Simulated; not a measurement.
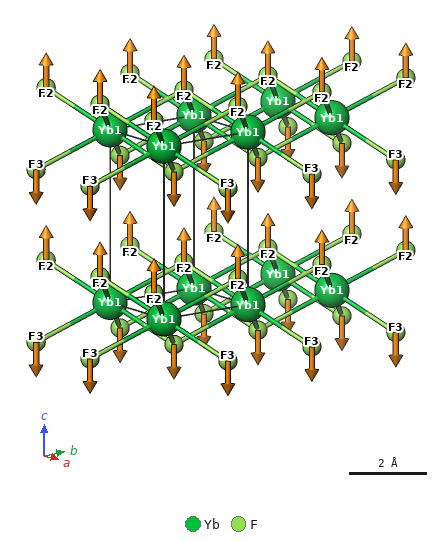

This is a relaxation of a crystal of YbF2 (built on the CdI2 type). The starting structure is drawn; orange arrows show the displacements (the part carried along by the change of the cell is left out), 50 times their true length.

A ball-and-stick model of the cell of the calculation, repeated 1 × 2 × 1 with one cell outlined, seen slightly off an axis.

Case: volume × 0.980.

Method: DFT PBEsol, scalar-relativistic, plane waves, PAW.

Input
```yaml
crystal:
  lattice:
    - [3.6274653965, 0.0, 0.0]
    - [-1.8137326983, 3.1414771847, 0.0]
    - [0.0, 0.0, 4.543550869]
  atoms:
    - { symbol: Yb, position: [0.0, 0.0, 0.0] }
    - { symbol: F, position: [0.3333333333, 0.6666666667, 0.2076321038] }
    - { symbol: F, position: [0.6666666667, 0.3333333333, 0.7923678962] }
basis:
  ecutwfc: 420
  ecutrho_ratio: 4
kpoints:
  mp_grid: { grid: [10, 10, 6] }
hamiltonian:
  xc: pbesol
scf:
  occupations: { method: gaussian, width: 0.05 }
output:
  forces: true
  stress: true
  eigenvalues: true
relax:
  f_tol: 0.01
  max_steps: 40
  cell: { stress_tol: 0.1, fix: [volume] }
```

Question: Atoms of which element are displaced furthest, and by how much?

Answer: Fluorine: up to 0.019 Å, against 0.000 Å for ytterbium.

Question: What did the optimiser do to the structure, and how much energy did it gain?

Answer: The largest moves relative to the cell, 0.019 Å, are those of F2 and F3. F3 goes along −c. Yb stays in place. The drawn cell changes at constant volume: a = b 3.627 → 3.650 Å (+0.6 %), c 4.544 → 4.487 Å (−1.2 %). Among the contacts that change: Yb1–F2 2.297 → 2.312 Å. The space group stays P-3m1 (No. 164). Over 3 accepted moves (5 points after the start) the energy falls by 4.2 meV per cell of the calculation. The largest force component goes from 0.12 to 0.0011 eV/Å. The pressure goes from 1.42 to 0.12 GPa. The SCF was repeated twice at an unchanged geometry on a basis and grid sized afresh for the cell, which shifted the energy by less than 0.05 meV per cell of the calculation at most. The run took roughly 40 core-seconds on a shared host.

Limits of the set-up: 4f states are treated without a Hubbard U.
